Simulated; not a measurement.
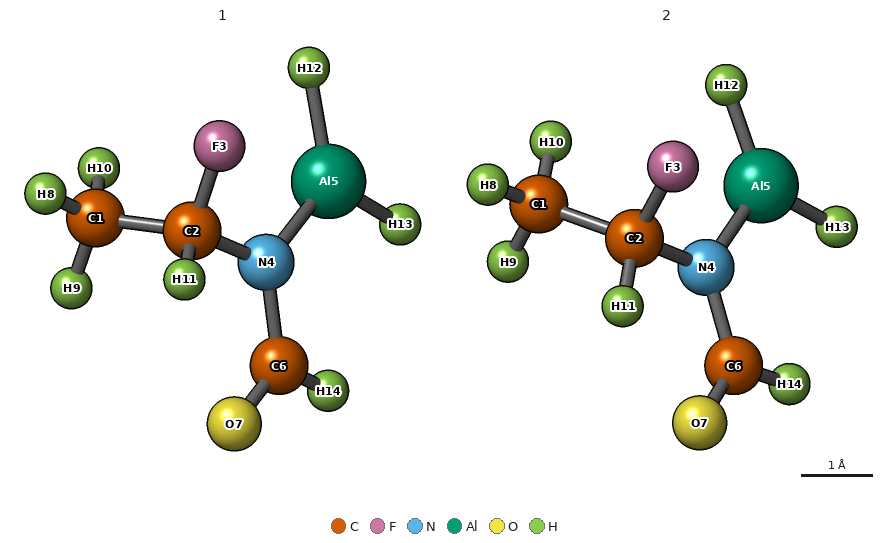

Two geometries of C₃H₇AlFNO, drawn at one scale. One is the start of a relaxation, the other its converged end. Style: ball-and-stick. Shown at a tilt.

All numbers below come from RKS PBE/STO-3G. (no spin polarisation; force threshold 0.02 eV/Å; at most 50 steps)

Which geometry has the lower energy?

Structure 2 is the relaxed one. The run was meant to prepare an end point of a later path (hydrogen shift) calculation, from a guessed geometry; whether the relaxed structure still is that end point isn't judged here. H11 moves most after the best rigid fit: 0.50 Å. By element the largest moves are H 0.50 Å, O 0.43 Å, F 0.41 Å, C 0.22 Å, N 0.21 Å, Al 0.21 Å. Some distances before and after: Al5–H13 1.637 → 1.507 Å, Al5–H12 1.633 → 1.507 Å, N4–Al5 1.878 → 1.792 Å, C1–C2 1.512 → 1.577 Å. Bond angles that change, for instance: N4–C6–H14 120.4° → 110.2°, N4–C2–H11 111.7° → 103.2°, Al5–N4–C6 116.5° → 123.9°. Among other motions, groups turn about C2–N4 by about 25°. The energy falls by 28.4 kcal/mol in 12 accepted moves (14 points after the start). Largest force component: 4.7 eV/Å at the start, 0.018 eV/Å at the end. The line search rejected the trial steps at points 3, 10 of the run, counted from 0. Cost: 72 s on 1 thread of Arm Neoverse V1, with other jobs on the host, peak memory 0.18 GiB.

Limits of the set-up: STO-3G is a minimal basis, so the numbers are rough.
